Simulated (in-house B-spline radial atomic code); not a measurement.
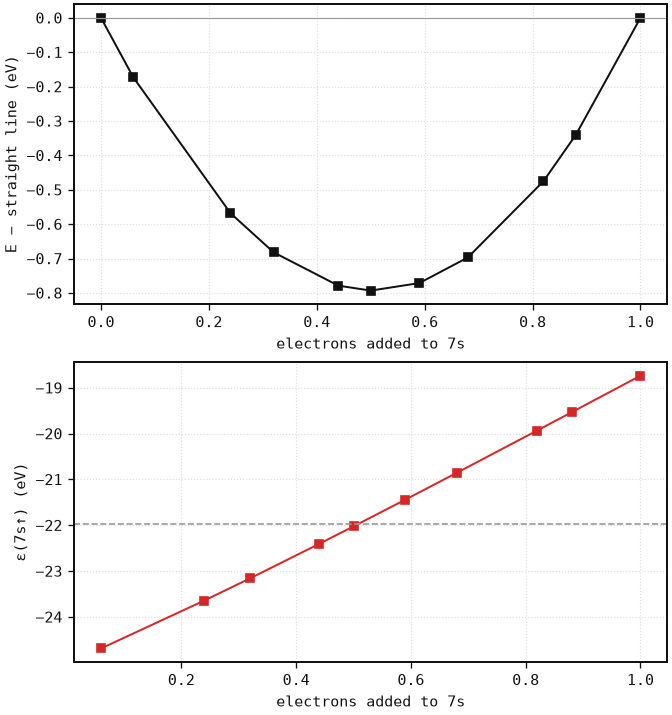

The occupation of the 7s shell is varied from Lr³⁺ ([Rn] 5f14) to Lr²⁺ ([Rn] 5f14 7s1 (high spin)), with spherical fractional occupations. The plot shows the total energy less the straight line between the end points, and the eigenvalue of 7s↑ (the dashed line is minus the energy to take the whole electron out). The values are computed.

### Was this Hartree-Fock or a semilocal functional, and how does the plot tell?

It was a semilocal functional (LDA, GGA or meta-GGA): scalar-relativistic (spin-free one-electron X2C) BP86, spin-polarised, spherical fractional occupations, Fermi nucleus, basis-set limit, computed with an in-house B-spline radial code. The curve is convex (below the straight line), with the largest deviation among the points computed, −0.79 eV, at 0.5. The end points differ by 22.0 eV, the energy to take the electron out. The eigenvalue, which is the slope of the energy (Janak's theorem), moves from −24.7 eV at 0.06 to −18.7 eV at 1; for a straight line it would stay constant, and a parabola would sag by an eighth of this change, scaled to a whole electron, 0.79 eV. Convexity is the delocalisation error: fractional charges are too low in energy. For an s shell Hartree-Fock would as a rule bend the other way.

Timing: 11 timed runs behind this took 0.27 to 0.29 s of wall time each (median 0.28 s), on one thread (processor not recorded).
